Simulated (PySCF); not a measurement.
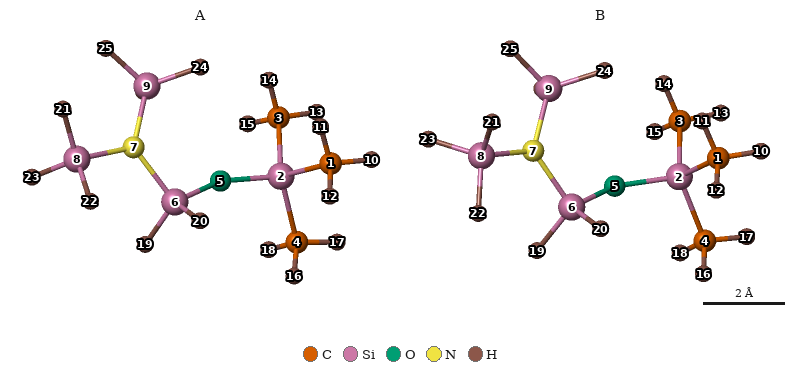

Two geometries of C$_{3}$H$_{17}$NOSi$_{4}$, drawn at one scale. One is the start of a relaxation, the other its converged end. The picture is a ball-and-stick view, seen from a free direction.

Method: PBE0-D3(BJ)/def2-SVP geometry optimisation, gas phase (PySCF). 

Question: Which geometry has the lower energy?

Answer: Structure B is the relaxed one. The start comes from GFN2-xTB. The largest moves after the best rigid fit, 1.03 Å, are those of H atoms. Largest moves by element: H 1.03 Å, C 0.34 Å, O 0.33 Å, Si 0.21 Å, N 0.11 Å. Some distances before and after: O–Si 1.634 → 1.680 Å, O–Si 1.610 → 1.646 Å, C–Si 1.903 → 1.868 Å, H–Si 1.463 → 1.497 Å. Bond angles that change, for instance: Si–O–Si 156.2° → 147.6°, H–Si–H 112.8° → 108.7°, N–Si–H 108.1° → 111.9°. Among other motions, groups turn about N–Si by about 30°, O–Si by about 25°. The energy falls by 6.32 kcal/mol in 18 geometry steps. Largest force component: 1.5 eV/Å at the start, 0.019 eV/Å at the end. The run took of the order of 10 core-minutes on a shared host.
